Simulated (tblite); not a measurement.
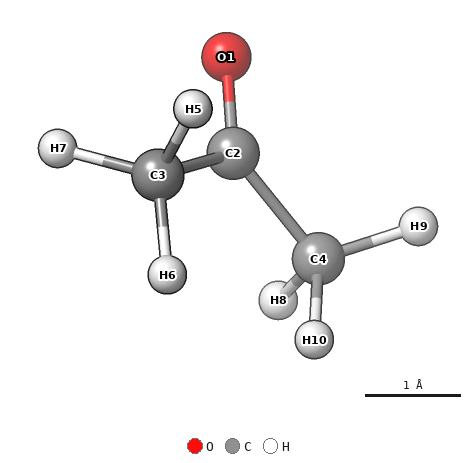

*The structure as given in the input (ball-and-stick view, seen at a tilt; atoms are numbered from 1 in the order of the input).*

Bond lengths as drawn: C–C 1.48 to 1.49 Å, C–H 1.10 to 1.15 Å and C–O 1.18 Å.

# C3H6O: geometry relaxation

- system: C3H6O, SMILES CC(C)=O
- method: GFN2-xTB geometry optimisation, gas phase (tblite 0.8.0)

### Input file
```
{"job": {"kind": "relax", "xc": "GFN2-xTB", "basis": "xTB"}, "charge": 0, "multiplicity": 1}
O      0.129700     1.443500    -1.074200
C      0.049600     0.500800    -0.376900
C     -1.259900    -0.009100     0.077100
C      1.243300    -0.231100     0.121300
H     -1.713500     0.754600     0.746000
H     -1.134100    -0.970600     0.603700
H     -1.881500    -0.094800    -0.859100
H      1.680900    -0.766200    -0.736600
H      1.980900     0.446600     0.611000
H      0.922400    -1.064300     0.842700
```

The first line tells a small driver script what to run in tblite; the rest is the geometry in Å.

Launch command:
```bash
OMP_NUM_THREADS=1 python <driver script> task.json out
```

### Log
```
step      E/eV     max force
  0    -367.96660    3.062
  1    -368.07877    3.054
  2    -368.15744    0.679
  3    -368.17648    0.429
  4    -368.19822    0.439
  5    -368.20628    0.217
  6    -368.21131    0.187
  7    -368.21533    0.224
  8    -368.21750    0.198
  9    -368.21874    0.100
 10    -368.21963    0.097
 11    -368.22035    0.074
 12    -368.22090    0.075
 13    -368.22144    0.076
 14    -368.22204    0.089
 15    -368.22254    0.062
 16    -368.22283    0.043
 17    -368.22302    0.049
 18    -368.22322    0.059
 19    -368.22342    0.058
 20    -368.22358    0.031
 21    -368.22368    0.031
 22    -368.22379    0.040
 23    -368.22400    0.076
 24    -368.22437    0.109
 25    -368.22492    0.119
 26    -368.22558    0.094
 27    -368.22638    0.110
 28    -368.22752    0.119
 29    -368.22939    0.192
 30    -368.23262    0.281
 31    -368.23758    0.310
 32    -368.24340    0.287
 33    -368.23577    0.494
 34    -368.24920    0.345
 35    -368.25148    0.173
 36    -368.25645    0.139
 37    -368.26034    0.213
 38    -368.26476    0.259
 39    -368.27533    0.183
 40    -368.27683    0.085
 41    -368.27771    0.120
 42    -368.27853    0.096
 43    -368.28012    0.099
 44    -368.28075    0.095
 45    -368.28194    0.068
 46    -368.28245    0.046
 47    -368.28266    0.039
 48    -368.28274    0.024
 49    -368.28281    0.031
 50    -368.28289    0.036
 51    -368.28302    0.036
 52    -368.28322    0.045
 53    -368.28342    0.037
 54    -368.28356    0.027
 55    -368.28362    0.025
 56    -368.28367    0.014
 57    -368.28372    0.018
 58    -368.28374    0.011
 59    -368.28375    0.006
```

### Trajectory as extended XYZ (Å, eV, eV/Å), 10 of the 60 frames kept, from step=0 to step=59
```
10
Properties=species:S:1:pos:R:3:forces:R:3 step=0 energy=-367.96660
O     0.1297    1.4435   -1.0742    0.3770   2.4040  -1.8590
C     0.0496    0.5008   -0.3769    0.1980  -1.1260   1.3600
C    -1.2599   -0.0091    0.0771   -1.2280  -0.4570  -0.1110
C     1.2433   -0.2311    0.1213    0.4780  -1.7120   1.2010
H    -1.7135    0.7546    0.7460    0.1290  -0.6250  -0.4560
H    -1.1341   -0.9706    0.6037   -0.5240   0.4940  -0.3260
H    -1.8815   -0.0948   -0.8591    0.2550  -0.0790   1.1750
H     1.6809   -0.7662   -0.7366    0.1930   0.4500   0.3160
H     1.9809    0.4466    0.6110   -0.5230  -0.6250  -0.5720
H     0.9224   -1.0643    0.8427    0.6440   1.2760  -0.7280
10
Properties=species:S:1:pos:R:3:forces:R:3 step=7 energy=-368.21533
O     0.1779    1.4810   -1.0932   -0.0100  -0.1560   0.1610
C     0.0642    0.5183   -0.3747   -0.0070   0.0020  -0.0590
C    -1.2769   -0.0088    0.0691   -0.1020   0.0150  -0.0080
C     1.2476   -0.2672    0.1295    0.1470   0.0540  -0.0150
H    -1.7392    0.7195    0.7313   -0.0230   0.0460   0.0180
H    -1.2034   -0.9604    0.5851    0.0130   0.0060  -0.0140
H    -1.9215   -0.1152   -0.7973   -0.0990   0.0310  -0.0730
H     1.7294   -0.7401   -0.7246    0.0150  -0.0410   0.0110
H     1.9761    0.4038    0.5759    0.0530   0.0780  -0.0170
H     0.9635   -1.0214    0.8540    0.0130  -0.0350  -0.0030
10
Properties=species:S:1:pos:R:3:forces:R:3 step=13 energy=-368.22144
O     0.1806    1.4724   -1.0765   -0.0080   0.0380  -0.0080
C     0.0626    0.5051   -0.3682   -0.0030   0.0130  -0.0640
C    -1.2899   -0.0090    0.0632   -0.0090  -0.0180   0.0190
C     1.2601   -0.2665    0.1305    0.0010  -0.0220   0.0140
H    -1.7444    0.7234    0.7281    0.0100   0.0220   0.0130
H    -1.2174   -0.9595    0.5784   -0.0370  -0.0570   0.0070
H    -1.9448   -0.1054   -0.8005    0.0350   0.0300  -0.0160
H     1.7416   -0.7469   -0.7199   -0.0110   0.0000  -0.0150
H     1.9860    0.4179    0.5640   -0.0100   0.0230  -0.0130
H     0.9834   -1.0222    0.8559    0.0320  -0.0280   0.0630
10
Properties=species:S:1:pos:R:3:forces:R:3 step=20 energy=-368.22358
O     0.1778    1.4697   -1.0683    0.0020   0.0140  -0.0280
C     0.0610    0.4966   -0.3674    0.0010   0.0040   0.0310
C    -1.2940   -0.0125    0.0630    0.0080  -0.0080  -0.0090
C     1.2632   -0.2691    0.1319   -0.0130  -0.0020   0.0160
H    -1.7371    0.7251    0.7315    0.0010  -0.0270  -0.0020
H    -1.2399   -0.9704    0.5692    0.0020  -0.0020  -0.0120
H    -1.9419   -0.0894   -0.8079   -0.0080   0.0170   0.0110
H     1.7397   -0.7523   -0.7200   -0.0050  -0.0090   0.0110
H     1.9833    0.4305    0.5505    0.0220   0.0040  -0.0170
H     1.0057   -1.0190    0.8725   -0.0100   0.0100  -0.0010
10
Properties=species:S:1:pos:R:3:forces:R:3 step=26 energy=-368.22558
O     0.1786    1.4615   -1.0750   -0.0200   0.0000   0.0500
C     0.0635    0.4983   -0.3589   -0.0170  -0.0220  -0.0870
C    -1.2934   -0.0194    0.0576   -0.0150   0.0230   0.0040
C     1.2668   -0.2609    0.1437    0.0000   0.0150  -0.0310
H    -1.7291    0.6940    0.7552   -0.0030   0.0220   0.0180
H    -1.2596   -0.9948    0.5330    0.0760   0.0030  -0.0550
H    -1.9428   -0.0518   -0.8148   -0.0160  -0.0010   0.0130
H     1.7169   -0.7715   -0.7080   -0.0170  -0.0280   0.0360
H     2.0081    0.4436    0.5176   -0.0300  -0.0470   0.0250
H     1.0087   -0.9899    0.9045    0.0420   0.0370   0.0280
10
Properties=species:S:1:pos:R:3:forces:R:3 step=33 energy=-368.23577
O     0.1632    1.4726   -1.1068    0.1490  -0.0330   0.1760
C     0.0566    0.5272   -0.3660    0.0660   0.0030  -0.2810
C    -1.2895   -0.0349    0.0130    0.1900   0.0850  -0.0700
C     1.2508   -0.2284    0.1792   -0.1090   0.1210   0.1420
H    -1.6581    0.4858    0.8870    0.0130   0.0240   0.2690
H    -1.1989   -1.0876    0.2153   -0.1140  -0.3300   0.1560
H    -2.0047    0.1386   -0.7789   -0.0960   0.0380  -0.2100
H     1.5656   -0.9560   -0.5610   -0.0590  -0.1260  -0.1060
H     2.0871    0.4258    0.3604    0.2480   0.3980  -0.1550
H     1.0455   -0.7339    1.1126   -0.2880  -0.1810   0.0780
10
Properties=species:S:1:pos:R:3:forces:R:3 step=39 energy=-368.27533
O     0.1916    1.4844   -1.1017    0.0140  -0.0200   0.0710
C     0.0670    0.5294   -0.3782   -0.0340   0.0060  -0.0590
C    -1.2769   -0.0508   -0.0184   -0.0800  -0.0200   0.0750
C     1.2466   -0.2061    0.2098    0.0250  -0.0430  -0.0130
H    -1.5825    0.3303    0.9586    0.0770  -0.0220  -0.0790
H    -1.2155   -1.1337    0.0435   -0.0440  -0.0170   0.0000
H    -2.0294    0.2451   -0.7465    0.0440   0.0040   0.0200
H     1.4653   -1.0532   -0.4482   -0.0110   0.1040   0.1370
H     2.1137    0.4502    0.2251    0.0150  -0.0640   0.0170
H     1.0379   -0.5863    1.2110   -0.0060   0.0720  -0.1680
10
Properties=species:S:1:pos:R:3:forces:R:3 step=46 energy=-368.28245
O     0.1869    1.5039   -1.0873   -0.0290  -0.0240   0.0100
C     0.0655    0.5303   -0.3899    0.0220  -0.0020  -0.0260
C    -1.2740   -0.0677   -0.0366    0.0190   0.0170   0.0370
C     1.2432   -0.1939    0.2132    0.0310  -0.0220  -0.0030
H    -1.5218    0.2473    0.9772   -0.0230  -0.0340  -0.0200
H    -1.2353   -1.1543   -0.0583    0.0010   0.0430  -0.0010
H    -2.0440    0.2971   -0.7101   -0.0050   0.0030  -0.0100
H     1.4270   -1.1008   -0.3619   -0.0230   0.0040   0.0070
H     2.1337    0.4264    0.1678    0.0080   0.0200  -0.0020
H     1.0367   -0.4790    1.2410   -0.0020  -0.0050   0.0080
10
Properties=species:S:1:pos:R:3:forces:R:3 step=52 energy=-368.28322
O     0.1850    1.5032   -1.0904   -0.0040  -0.0010   0.0010
C     0.0669    0.5318   -0.3898   -0.0020  -0.0100  -0.0110
C    -1.2727   -0.0680   -0.0382   -0.0080  -0.0060  -0.0250
C     1.2451   -0.1908    0.2153   -0.0040   0.0000   0.0450
H    -1.5175    0.2116    0.9856   -0.0080  -0.0040  -0.0100
H    -1.2352   -1.1533   -0.0944   -0.0060   0.0240   0.0000
H    -2.0460    0.3158   -0.7000    0.0280  -0.0070   0.0290
H     1.4086   -1.1163   -0.3357    0.0030   0.0240   0.0040
H     2.1413    0.4211    0.1497   -0.0160  -0.0180  -0.0180
H     1.0422   -0.4459    1.2528    0.0160  -0.0020  -0.0160
10
Properties=species:S:1:pos:R:3:forces:R:3 step=59 energy=-368.28375
O     0.1844    1.5017   -1.0891    0.0020   0.0000  -0.0020
C     0.0664    0.5306   -0.3880    0.0000   0.0010   0.0000
C    -1.2735   -0.0723   -0.0451    0.0000  -0.0020   0.0000
C     1.2456   -0.1854    0.2230   -0.0010   0.0000   0.0040
H    -1.5061    0.1566    0.9937    0.0030   0.0000  -0.0010
H    -1.2471   -1.1533   -0.1554   -0.0010   0.0030  -0.0010
H    -2.0491    0.3497   -0.6783   -0.0030  -0.0040   0.0010
H     1.3858   -1.1354   -0.2901   -0.0060   0.0000  -0.0010
H     2.1475    0.4098    0.1096    0.0020   0.0010   0.0050
H     1.0637   -0.3925    1.2745    0.0040   0.0010  -0.0050
```

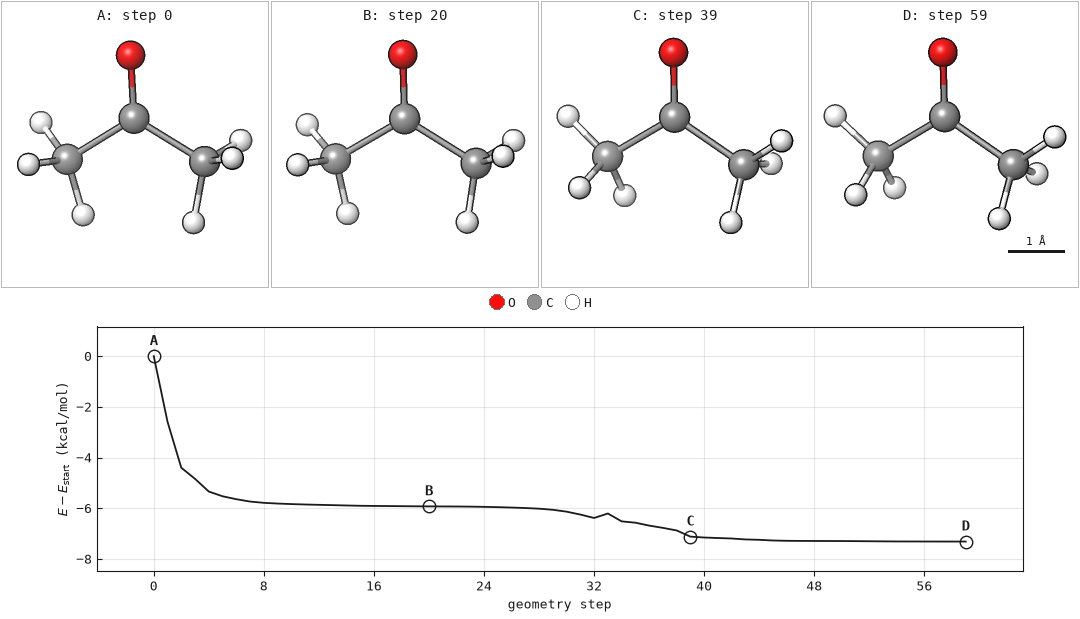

*Frames of the relaxation (ball-and-stick view, seen at a tilt) above the curves, on which the letters mark them (steps are counted from 0).*

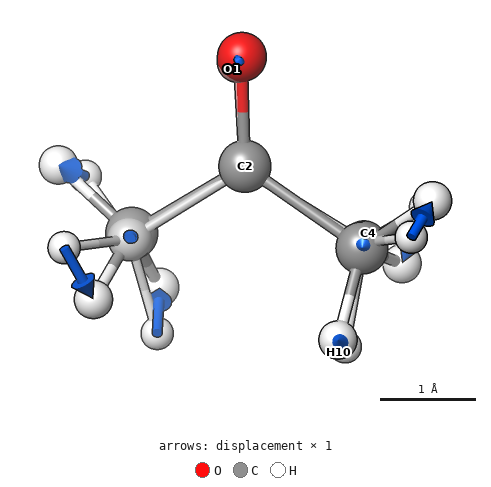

*Start (faint) and end (solid) with the displacements as blue arrows, at true length (ball-and-stick view, seen at a tilt). The two geometries are laid on each other by the best rigid fit.*

After 59 geometry steps the energy has fallen by 7.31 kcal/mol. The largest force component goes from 2.4 to 0.006 eV/Å. The atom that moves furthest after the best rigid fit is H10 (0.82 Å). By element the largest moves are H 0.82 Å, C 0.14 Å, O 0.08 Å. Among the contacts that change: C4–H10 1.148 → 1.087 Å, C3–H7 1.127 → 1.087 Å, C2–C3 1.477 → 1.509 Å, O1–C2 1.175 → 1.204 Å. Among the angles that change: C2–C3–H7 105.1° → 110.3°, H8–C4–H10 104.4° → 108.1°, H8–C4–H9 112.0° → 108.8°. (Atoms are counted from 1 in the order of the input.)

### Results in brief

```tsv
quantity	value
outcome	converged
total energy	−368.2837 eV
hardware	1 CPU thread, shared host
peak memory	0.37 GiB
```

The GFN2-xTB geometry optimisation behind this (10 atoms in its input) took 0.24 s of wall time on one thread of Intel Xeon Platinum 8259CL. The machine was shared, so the time is rough.
